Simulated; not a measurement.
CH$_{7}$OSi···F

```xyz
11

Si   -0.6009    0.3087   -0.5707
F     1.3707    0.6200   -0.8151
H    -0.5513   -0.2713   -1.9285
H    -1.9056   -0.1224    0.0029
O    -0.7317    1.9172   -0.3041
H     1.0269   -0.1898    0.0328
C     0.3253   -0.9634    0.8273
H     0.0525    2.4150   -0.5482
H    -0.1994   -1.8544    0.4811
H     1.3430   -1.2897    1.0881
H    -0.1295   -0.5699    1.7343
```

A transition-state structure; geometry: PBE0-D4/def2-TZVP.

Computed with an electronic-structure code, RKS PBE0-D4/def2-TZVPP.

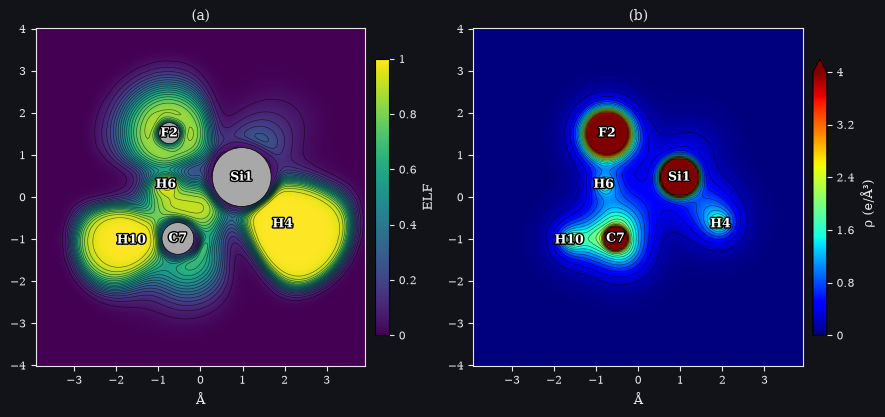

Figure 1. (a) ELF; (b) total electron density on the plane of atoms Si1, C7 and H6. Grey discs cover the atomic cores in the ELF map.

> Describe what can be read from this map.

The plane passes through Si, F, H and C nuclei. F2···H6 (1.22 Å): the density falls to about 1 e/Å³ on the way; the ELF climbs to about 0.90 towards the hydrogen, as it does in any bond to H. C–Si (2.10 Å): ρ at the midpoint is about 0.59 e/Å³, with its minimum of 0.5 e/Å³ about 1.3 Å from C; the ELF peaks at about 0.90 between the atoms; localised, covalent bonding. C–H (1.10 Å): ρ at the midpoint is about 1.9 e/Å³; the ELF climbs to about 1 towards the hydrogen (an ordinary covalent bond to hydrogen). Si–H (1.49 Å): ρ at the midpoint is about 0.84 e/Å³; the ELF climbs to about 1 towards the hydrogen.

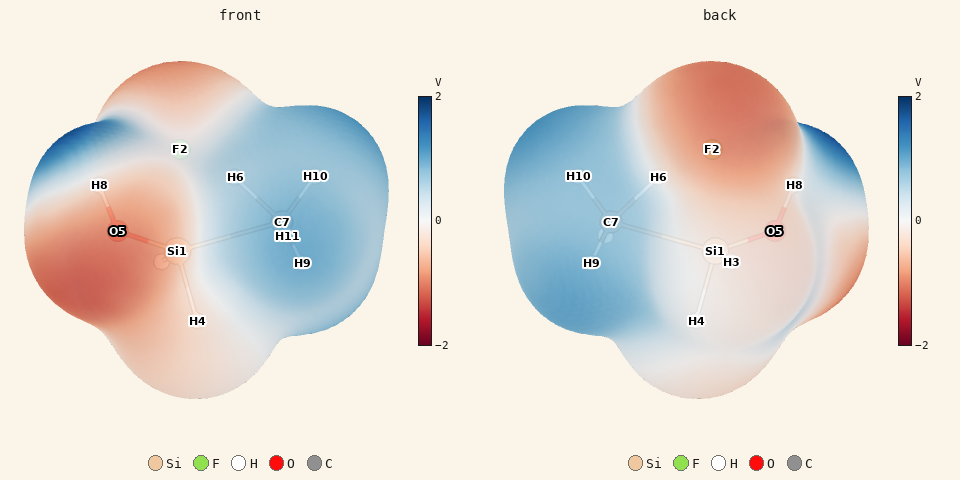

Figure 2. The electrostatic potential painted on the density surface at 0.001 e/bohr³, seen from the front and from behind; red is negative and blue positive.

> Where is the surface potential most negative and most positive?

The most negative region (about −1.2 V) lies over O5, the most positive (about +1.7 V) over H8. O5 is a likely acceptor of a hydrogen bond.

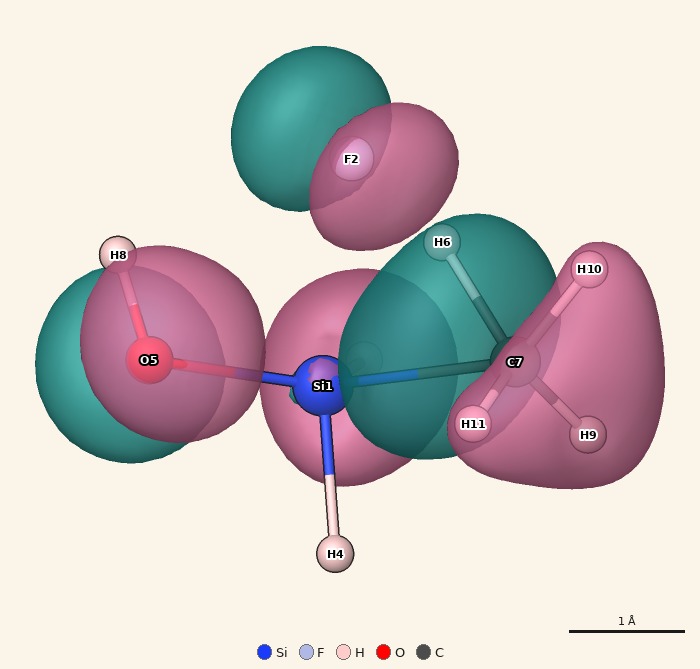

Figure 3. The HOMO−1 at ±0.1 Å⁻³ᐟ² (teal and pink are the two phases), seen at a tilt.

> Where does this orbital lie, and at what energy?

Its weight (Hirshfeld) is mainly on O5 (about 25 %), C7 (about 25 %), F2 (about 20 %), Si1 (about 15 %) and H3 (about 10 %). Its energy is −9.09 eV.

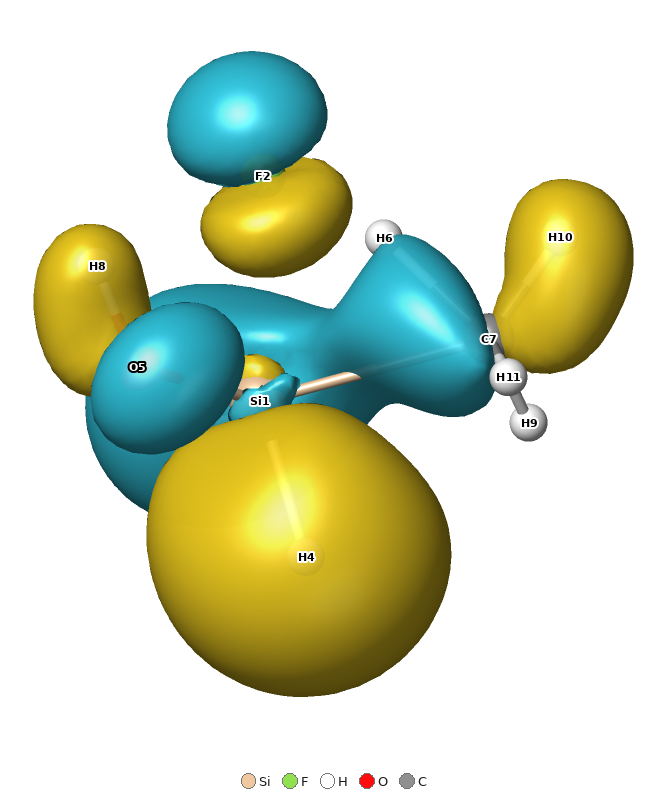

Figure 4. The HOMO at ±0.08 Å⁻³ᐟ² (yellow and cyan are the two phases), seen across its widest extent.

> What is the character of this orbital?

By Hirshfeld shares it lies mainly on H4 (about 30 %), Si1 (about 30 %), H3 (about 15 %), F2 (about 10 %) and O5 (about 5 %). Its energy is −8.57 eV.

Cost: the PBE0-D4/def2-TZVPP run behind this (11 atoms in its input) took 4.1 s of wall time on 4 threads of AMD EPYC. Command: `dft run in.yaml --threads 4 --pin off --events-out ev --progress --plain --max-ram 9574MiB`. The host was shared, and the program was a development build.
